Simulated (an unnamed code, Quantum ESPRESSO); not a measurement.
# The work function of V(110), 5 layers, one monolayer of In on top sites, level by level, part 2 of 10

How much energy does it take to lift an electron out of V(110), 5 layers, one monolayer of In on top sites, and how far do the settings matter?

Quantum ESPRESSO 7.5; plane-wave DFT, PBE, GBRV ultrasoft pseudopotentials; geometry and cross-check by the unnamed code with PAW datasets.

So far. Step 2 (Geometry from the unnamed code): The relaxation lowers the energy by 4 meV an atom. Held were the atoms numbered 1, 2 and 3; the forces quoted are those on the free ones.

## (3) Ground state

The two faces differ, so the slab has a dipole. tefield with eamp = 0 and dipfield cancel the false field of the periodic images; the ramp (emaxpos, eopreg) must lie in the vacuum. pw.x drops all symmetry for this, which costs k-points.

Level of this step: plane-wave DFT, PBE, GBRV ultrasoft pseudopotentials (Quantum ESPRESSO 7.5).

scf.in reads:

```
&control
  prefix = 'scf'
  outdir = './out'
  pseudo_dir = './pseudo'
  calculation = 'scf'
  tprnfor = .true.
  tefield = .true.
  dipfield = .true.
/
&system
  ibrav = 0
  nat = 6
  ntyp = 2
  ecutwfc = 40
  ecutrho = 200
  occupations = 'smearing'
  smearing = 'mv'
  degauss = 0.02
  edir = 3
  emaxpos = 0.97
  eopreg = 0.04
  eamp = 0.0
/
&electrons
  conv_thr = 1e-07
  mixing_beta = 0.4
  electron_maxstep = 120
  mixing_mode = 'local-TF'
/
ATOMIC_SPECIES
  V   50.9415  v_pbe_v1.4.uspp.F.UPF
  In  114.8180  in_pbe_v1.4.uspp.F.UPF
CELL_PARAMETERS angstrom
  2.13546247920000 -1.51000000000000 0.00000000000000
  2.13546247920000 1.51000000000000 0.00000000000000
  0.00000000000000 0.00000000000000 27.54184991670000
ATOMIC_POSITIONS crystal
  V   0.000000000000 0.000000000000 0.301359568300
  V   0.500000000000 0.500000000000 0.378894755100
  V   0.000000000000 0.000000000000 0.456429941900
  V   0.500000000000 0.500000000000 0.532505866160
  V   -0.000000000000 -0.000000000000 0.606059845170
  In  -0.000000000000 -0.000000000000 0.713849370282
K_POINTS automatic
  12 12 1 0 0 0
```

The run is started by

```
> OMP_NUM_THREADS=1 mpirun -n 4 pw.x -nk 4 -in scf.in > scf.out
```

The program printed:

```text
Program PWSCF v.7.5 starts
[citation notice left out]

     Parallel version (MPI & OpenMP), running on       4 processor cores
     Number of MPI processes:                 4
     Threads/MPI process:                     1

     MPI processes distributed on     1 nodes
[...]
Current dimensions of program PWSCF are:
     Max number of different atomic species (ntypx) = 10
     Max number of k-points (npk) =  40000
     Max angular momentum in pseudopotentials (lmaxx) =  4
     Presently no symmetry can be used with electric field

     K-points division:     npool     =       4
     Subspace diagonalization in iterative solution of the eigenvalue problem:
     a serial algorithm will be used

     G-vector sticks info
     --------------------
     sticks:   dense  smooth     PW     G-vecs:    dense   smooth      PW
     Sum         367     283     99                57189    40719    8007

     Using Slab Decomposition

     bravais-lattice index     =            0
     lattice parameter (alat)  =       4.9424  a.u.
     unit-cell volume          =    1198.6395 (a.u.)^3
     number of atoms/cell      =            6
     number of atomic types    =            2
     number of electrons       =        78.00
     number of Kohn-Sham states=           47
     kinetic-energy cutoff     =      40.0000  Ry
     charge density cutoff     =     200.0000  Ry
     scf convergence threshold =      1.0E-07
     mixing beta               =       0.4000
     number of iterations used =            8  local-TF  mixing
     Exchange-correlation=  SLA  PW   PBX  PBC
                           (   1   4   3   4   0   0   0)

     celldm(1)=   4.942384  celldm(2)=   0.000000  celldm(3)=   0.000000
     celldm(4)=   0.000000  celldm(5)=   0.000000  celldm(6)=   0.000000

     crystal axes: (cart. coord. in units of alat)
               a(1) = (   0.816497  -0.577350   0.000000 )
               a(2) = (   0.816497   0.577350   0.000000 )
               a(3) = (   0.000000   0.000000  10.530659 )

     reciprocal axes: (cart. coord. in units 2 pi/alat)
               b(1) = (  0.612372 -0.866025  0.000000 )
               b(2) = (  0.612372  0.866025 -0.000000 )
               b(3) = ( -0.000000  0.000000  0.094961 )

     PseudoPot. # 1 for V  read from file:
     ./pseudo/v_pbe_v1.4.uspp.F.UPF
     Pseudo is Ultrasoft + core correction, Zval = 13.0
     Generated by new atomic code, or converted to UPF format
     Using radial grid of  853 points,  6 beta functions with:
                l(1) =   0
                l(2) =   0
                l(3) =   1
                l(4) =   1
                l(5) =   2
                l(6) =   2
     Q(r) pseudized with  8 coefficients,  rinner =    1.100   1.100   1.100
                                                       1.100   1.100

     PseudoPot. # 2 for In read from file:
     ./pseudo/in_pbe_v1.4.uspp.F.UPF
     Pseudo is Ultrasoft + core correction, Zval = 13.0
     Generated by new atomic code, or converted to UPF format
     Using radial grid of  889 points,  6 beta functions with:
                l(1) =   0
                l(2) =   0
                l(3) =   1
                l(4) =   1
                l(5) =   2
                l(6) =   2
     Q(r) pseudized with  6 coefficients,  rinner =    1.400   1.400   1.400
                                                       1.400   1.400

     atomic species   valence    mass     pseudopotential
     V                13.00    50.94150     V ( 1.00)
     In               13.00   114.81800     In( 1.00)

     No symmetry found

   Cartesian axes

     site n.     atom                  positions (alat units)
         1        V      tau(   1) = (   0.0000000   0.0000000   3.1735147  )
         2        V      tau(   2) = (   0.8164966   0.0000000   3.9900113  )
         3        V      tau(   3) = (   0.0000000   0.0000000   4.8065079  )
         4        V      tau(   4) = (   0.8164966   0.0000000   5.6076375  )
         5        V      tau(   5) = (   0.0000000   0.0000000   6.3822093  )
         6        In     tau(   6) = (   0.0000000   0.0000000   7.5173040  )

     number of k points=    74  Marzari-Vanderbilt smearing, width (Ry)=  0.0200
                       cart. coord. in units 2pi/alat
        k(    1) = (   0.0000000   0.0000000   0.0000000), wk =   0.0138889
        k(    2) = (   0.0510310   0.0721688   0.0000000), wk =   0.0277778
        k(    3) = (   0.1020621   0.1443376   0.0000000), wk =   0.0277778
        k(    4) = (   0.1530931   0.2165064   0.0000000), wk =   0.0277778
        k(    5) = (   0.2041241   0.2886751   0.0000000), wk =   0.0277778
        k(    6) = (   0.2551552   0.3608439   0.0000000), wk =   0.0277778
        k(    7) = (  -0.3061862  -0.4330127   0.0000000), wk =   0.0138889
        k(    8) = (   0.0510310  -0.0721688   0.0000000), wk =   0.0277778
        k(    9) = (   0.1020621  -0.0000000   0.0000000), wk =   0.0277778
        k(   10) = (   0.1530931   0.0721688   0.0000000), wk =   0.0277778
[...]
k(   74) = (  -0.6123724   0.0000000   0.0000000), wk =   0.0138889

     Dense  grid:    57189 G-vectors     FFT dimensions: (  24,  24, 240)

     Smooth grid:    40719 G-vectors     FFT dimensions: (  20,  20, 216)

     Check: negative core charge=   -0.000003

     Initial potential from superposition of free atoms

     starting charge      76.4939, renormalised to      78.0000

     negative rho (up, down):  6.183E-03 0.000E+00

     Adding external electric field

     Computed dipole along edir(3) :
        Dipole               17.1545 Ry au,         43.6024 Debye
        Dipole field          0.1798 Ry au,

        Potential amp.      -17.9718 Ry
        Total length         49.9647 bohr

     Starting wfcs are   59 randomized atomic wfcs

     Self-consistent Calculation

     iteration #  1     ecut=    40.00 Ry     beta= 0.40
     Davidson diagonalization with overlap
     c_bands:  5 eigenvalues not converged
     c_bands:  5 eigenvalues not converged
     c_bands:  5 eigenvalues not converged
     ethr =  1.00E-02,  avg # of iterations = 28.2

     negative rho (up, down):  3.828E+00 0.000E+00

     Adding external electric field

     Computed dipole along edir(3) :
        Dipole             -103.8741 Ry au,       -264.0216 Debye
[...]
Dipole                0.0864 Ry au,          0.2197 Debye
[...]
total energy              =    -858.65929479 Ry
     estimated scf accuracy    <       0.00035177 Ry

     iteration # 79     ecut=    40.00 Ry     beta= 0.40
[...]
negative rho (up, down):  8.594E-03 0.000E+00

[...]
Dipole                0.0863 Ry au,          0.2193 Debye
[...]
total energy              =    -858.65929987 Ry
     estimated scf accuracy    <       0.00065804 Ry

     iteration # 80     ecut=    40.00 Ry     beta= 0.40
[...]
negative rho (up, down):  8.622E-03 0.000E+00

[...]
Dipole                0.0865 Ry au,          0.2200 Debye
[...]
total energy              =    -858.65930517 Ry
     estimated scf accuracy    <       0.00001114 Ry

     iteration # 81     ecut=    40.00 Ry     beta= 0.40
[...]
negative rho (up, down):  8.624E-03 0.000E+00

[...]
Dipole                0.0865 Ry au,          0.2198 Debye
[...]
total energy              =    -858.65930814 Ry
     estimated scf accuracy    <       0.00000638 Ry

     iteration # 82     ecut=    40.00 Ry     beta= 0.40
[...]
negative rho (up, down):  8.633E-03 0.000E+00

[...]
Dipole                0.0868 Ry au,          0.2206 Debye
[...]
total energy              =    -858.65930911 Ry
     estimated scf accuracy    <       0.00000303 Ry

     iteration # 83     ecut=    40.00 Ry     beta= 0.40
[...]
negative rho (up, down):  8.648E-03 0.000E+00

[...]
Dipole                0.0870 Ry au,          0.2211 Debye
[...]
total energy              =    -858.65930920 Ry
     estimated scf accuracy    <       0.00000159 Ry

     iteration # 84     ecut=    40.00 Ry     beta= 0.40
[...]
negative rho (up, down):  8.648E-03 0.000E+00

[...]
Dipole                0.0870 Ry au,          0.2211 Debye
[...]
total energy              =    -858.65930922 Ry
     estimated scf accuracy    <       0.00000083 Ry

     iteration # 85     ecut=    40.00 Ry     beta= 0.40
[...]
negative rho (up, down):  8.660E-03 0.000E+00

[...]
Dipole                0.0853 Ry au,          0.2168 Debye
[...]
End of self-consistent calculation

          k = 0.0000 0.0000 0.0000 (  5049 PWs)   bands (ev):

   -57.9599 -57.9242 -57.7841 -57.7154 -57.6288 -32.0714 -31.9718 -31.7224
   -31.5296 -31.4845 -31.4542 -31.3461 -31.3151 -31.3057 -31.2548 -31.2069
   -31.2039 -31.1490 -31.1364 -31.1233 -10.4777 -10.2802  -9.1682  -9.0187
    -8.8796  -4.4988  -0.3636   0.3502   1.3194   2.1810   2.7269   3.0478
     4.8218   5.0439   5.4471   5.6428   5.8807   6.1447   6.2496   6.2545
     6.3831   6.3876   6.9297   6.9794   7.8385   7.8702   7.8927

          k = 0.0510 0.0722 0.0000 (  5057 PWs)   bands (ev):

   -57.9527 -57.9173 -57.7771 -57.7097 -57.6253 -32.0582 -31.9631 -31.7312
   -31.5592 -31.5074 -31.4568 -31.3526 -31.3376 -31.3267 -31.2884 -31.2263
   -31.1919 -31.1762 -31.1537 -31.1379 -10.4490 -10.2020  -9.1698  -9.0611
    -8.9073  -4.3377  -0.1609   0.5455   1.5092   2.3652   2.8998   3.2169
     4.8426   5.0576   5.4520   5.6091   5.8826   5.9912   6.0600   6.2178
     6.3666   6.4357   6.6633   7.0464   7.7218   7.8029   7.8830

          k = 0.1021 0.1443 0.0000 (  5074 PWs)   bands (ev):

   -57.9332 -57.8984 -57.7579 -57.6940 -57.6161 -32.0242 -31.9393 -31.7648
   -31.6469 -31.5728 -31.4982 -31.4103 -31.3859 -31.3556 -31.3532 -31.2680
   -31.2453 -31.2011 -31.1758 -31.1458 -10.4392  -9.9347  -9.2141  -9.1594
    -8.9393  -3.8358   0.4170   1.0912   2.0260   2.8571   3.3673   3.6664
     4.8559   5.0317   5.4208   5.4713   5.6520   5.7581   5.9152   5.9615
     6.0364   6.3594   6.7153   7.2803   7.7013   7.7653   7.8090

          k = 0.1531 0.2165 0.0000 (  5048 PWs)   bands (ev):

   -57.9064 -57.8725 -57.7313 -57.6714 -57.6049 -31.9903 -31.9089 -31.8411
   -31.7707 -31.6791 -31.5963 -31.5210 -31.4480 -31.3975 -31.3817 -31.3252
   -31.2709 -31.2342 -31.1721 -31.1496 -10.4772  -9.5638  -9.4346  -9.1027
    -8.9570  -2.9460   1.2727   1.8481   2.6693   3.4094   3.9305   4.1974
     4.8200   4.9335   5.2661   5.4470   5.4936   5.5182   5.5829   5.7131
     5.8014   6.2505   7.2426   7.7350   7.7578   7.8764   7.9637

          k = 0.2041 0.2887 0.0000 (  5096 PWs)   bands (ev):

   -57.8794 -57.8463 -57.7044 -57.6461 -57.5966 -31.9944 -31.9507 -31.9218
   -31.8833 -31.7464 -31.7227 -31.6117 -31.4965 -31.4312 -31.4018 -31.3494
   -31.2965 -31.2466 -31.1689 -31.1526 -10.5433  -9.6471  -9.2719  -8.9693
    -8.9470  -1.6235   2.2144   2.5290   3.0477   3.5909   4.1070   4.6263
     4.9356   4.9415   5.1169   5.1985   5.3397   5.4562   5.7524   5.7633
     6.0515   6.5227   7.7641   7.8411   7.9386   8.0973   8.1110

          k = 0.2552 0.3608 0.0000 (  5107 PWs)   bands (ev):

   -57.8595 -57.8270 -57.6847 -57.6226 -57.5954 -32.0599 -32.0184 -32.0029
   -31.9465 -31.8384 -31.7143 -31.6462 -31.5162 -31.4589 -31.4178 -31.3622
   -31.3203 -31.2473 -31.1654 -31.1559 -10.6033  -9.7961  -9.1504  -8.9770
    -8.7354   0.1251   2.8286   2.9072   3.1382   3.5016   3.9625   4.7538
     4.8426   4.8901   4.9374   4.9960   5.1212   5.4968   5.7725   6.1252
     6.4578   6.9170   7.4436   7.8529   7.9896   8.1841   8.1917

[...]
the Fermi energy is     5.9444 ev

!    total energy              =    -858.65930916 Ry
     estimated scf accuracy    <       0.00000007 Ry
     smearing contrib. (-TS)   =       0.00177008 Ry
     internal energy E=F+TS    =    -858.66107924 Ry

     The total energy is F=E-TS. E is the sum of the following terms:
     one-electron contribution =   -8106.54962352 Ry
     hartree contribution      =    4067.06497364 Ry
     xc contribution           =    -135.95070080 Ry
     ewald contribution        =    3316.77419516 Ry
     electric field correction =       0.00007629 Ry

     convergence has been achieved in  85 iterations

     negative rho (up, down):  8.660E-03 0.000E+00

     Forces acting on atoms (cartesian axes, Ry/au):

     atom    1 type  1   force =    -0.00000009    0.00000022    0.02317195
     atom    2 type  1   force =    -0.00000017    0.00000001   -0.01422546
     atom    3 type  1   force =    -0.00000016   -0.00000026   -0.00733011
     atom    4 type  1   force =     0.00000017   -0.00000029   -0.00041323
     atom    5 type  1   force =     0.00000016    0.00000005   -0.00116913
     atom    6 type  2   force =     0.00000009    0.00000027   -0.00003402

     Total force =     0.028188     Total SCF correction =     0.002461

[...]
=------------------------------------------------------------------------------=
   JOB DONE.
=------------------------------------------------------------------------------=
[key lines of the parts left out:]
Dipole field          0.0009 Ry au,
```

Read from the output:

```
free energy             : -11682.6551 eV
Fermi energy            : 5.944 eV
dipole along the normal : 0.04514 e·Å
```

The run needed 85 iterations to bring the estimated error under 1e-07 Ry; the largest force on any atom, held or free, is 0.60 eV/Å.

## (4) Potential by pp.x

The vacuum level is read from the electrostatic potential (plot_num = 11), averaged over planes.

pot.in reads:

```
&inputpp
  prefix = 'scf'
  outdir = './out'
  filplot = 'pot.dat'
  plot_num = 11
/
```

The run is started by

```
> OMP_NUM_THREADS=1 mpirun -n 4 pp.x -in pot.in > pot.out
```

The program printed:

```text
[banner, memory and clock lines left out]
Program POST-PROC v.7.5 starts

          URL

     ./out/scf.save/

     IMPORTANT: XC functional enforced from input :
     Exchange-correlation= PBE
                           (   1   4   3   4   0   0   0)
     Any further DFT definition will be discarded
     Please, verify this is what you really want

     Check: negative core charge=   -0.000003

     negative rho (up, down):  8.660E-03 0.000E+00

     Adding external electric field

     Computed dipole along edir(3) :
        Dipole                0.0853 Ry au,          0.2168 Debye
        Dipole field          0.0009 Ry au,

        Potential amp.       -0.0894 Ry
        Total length         49.9647 bohr

     Calling punch_plot, plot_num =  11

     Adding external electric field

     Computed dipole along edir(3) :
        Dipole                0.0853 Ry au,          0.2168 Debye
        Dipole field          0.0009 Ry au,

        Potential amp.       -0.0894 Ry
        Total length         49.9647 bohr

     Writing data to file  pot.dat
     Message from routine chdens:
     namelist plot not found or invalid, exiting
```

Numbers from this step:

| Quantity | Value |
| --- | --- |
| work function of the upper face | 3.536 eV |
| slope of the potential above | 3.54e-4 eV/Å |
| upper vacuum line continued to the top atoms, over the Fermi level | 3.534 eV |
| work function of the lower face | 4.802 eV |
| slope of the potential below | -4.77e-4 eV/Å |
| lower vacuum line continued to the bottom atoms, over the Fermi level | 4.799 eV |

The potential energy, planar mean oscillates, so the rows of the table below give means over windows of 2.12 Å about each position, cut where the curve ends. Its maxima inside the range that stand out by 2 % of the span (Å: eV): 9.4: -1.05, 11.5: -1.01, 13.7: -1.35, 15.7: -2.03, 18.1: 1.54. Its minima: 8.3: -20.8, 10.4: -20.7, 12.6: -20.4, 14.7: -20.7, 16.8: -20.6, 19.6: -25.1.

Electrostatic potential energy of an electron, with the sawtooth; zero at the Fermi level. Table of potential energy, planar mean by z; means over each step:

```
z (Å)  potential energy, planar mean (eV)
 1.06                                4.78
 3.18                                4.80
 5.30                                4.67
 7.42                               -5.71
 9.54                               -9.94
11.66                               -9.89
13.78                               -10.3
15.90                               -11.1
18.02                               -4.00
20.14                               -12.9
22.26                                3.26
24.38                                3.53
26.50                                3.68
```

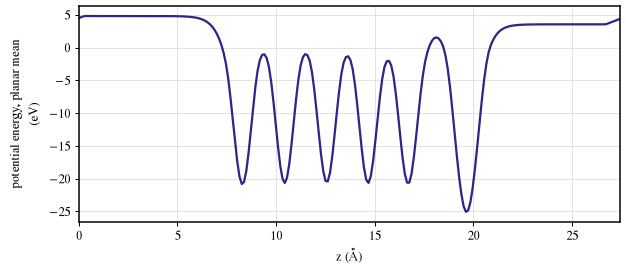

Potential energy, planar mean, plotted against z.

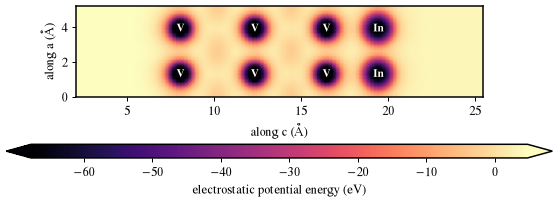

Electrostatic potential energy in the ca plane at fractional y = 0.000, with atoms of V and In within 0.2 Å of it. With pseudopotentials it is smooth inside the atoms' cores, unlike the true potential. The map starts off the cell's origin, so that atoms lie inside it. The far vacuum is left out of the map.

The vacuum is flat to 0.5 meV/Å, so its level is well defined. Inside the slab the curve depends on the local part of the pseudopotentials; only the vacuum level has a meaning of its own.

## (5) Planar and running averages

average.x takes the planar mean and smooths it over a window of one repeat.

avg.in reads:

```
1
pot.dat
1.0
516
3
4.0354392351
```

The run is started by

```
> OMP_NUM_THREADS=1 average.x < avg.in > avg.out
```

The program printed:

```text
[banner, memory and clock lines left out]
Program AVERAGE v.7.5 starts

          URL

     Reading header from file  pot.dat
     Reading data from file  pot.dat
     Output written to file avg.dat

[...]
```

This step gave:

| Property | Result |
| --- | --- |
| average.x's running mean inside the slab, on the run's own zero | -4.020 eV |
| mean potential by an exact Fourier window inside the slab, on the run's own zero | -4.020 eV |

The potential energy (planar mean) oscillates, so the rows of the table below give means over windows of 2.14 Å about each position, cut where the curve ends. Its maxima inside the range that stand out by 2 % of the span (Å: eV): 9.4: -1.02, 11.5: -1.01, 13.7: -1.36, 15.7: -1.98, 18.1: 1.53. Its minima: 8.3: -20.9, 10.5: -20.6, 12.6: -20.5, 14.7: -20.7, 16.7: -20.7, 19.6: -25.1.

Electrostatic potential energy of an electron, with the sawtooth; zero at the Fermi level; window 2.1355 Å. The potential energy by z; means over each step:

```
z (Å)  planar mean (eV)  running mean (eV)
 1.07              4.78               4.70
 3.21              4.80               4.80
 5.35              4.65               4.46
 7.49             -6.45              -5.09
 9.63             -10.0              -10.0
11.77             -9.96              -9.97
13.91             -10.3              -10.2
16.05             -11.0              -10.7
18.19             -4.18              -7.40
20.33             -11.2              -9.26
22.47              3.37               3.08
24.61              3.54               3.53
26.75              3.73               3.83
```

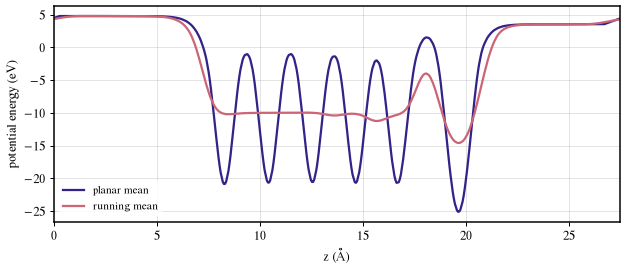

Potential energy against z.

Where the running mean is not flat inside, average.x's window, rounded to the grid, doesn't match the spacings there.

(Continued in part 3 of 10.)

[Logs are printed without paths, hosts, clocks, repeated set-up lines and the standing remarks that a program may print on its own settings, such as how far it seeks lower states.]

[Hosts, paths, dates, database ids (printed as entryN), source tags and the programs' standing remarks are cut or masked in the printed files.]

[Maps of the electrostatic potential energy from the unnamed code leave out the sawtooth potential of an applied field or a dipole correction, so their vacuum need not be flat; planar profiles and work functions include it.]
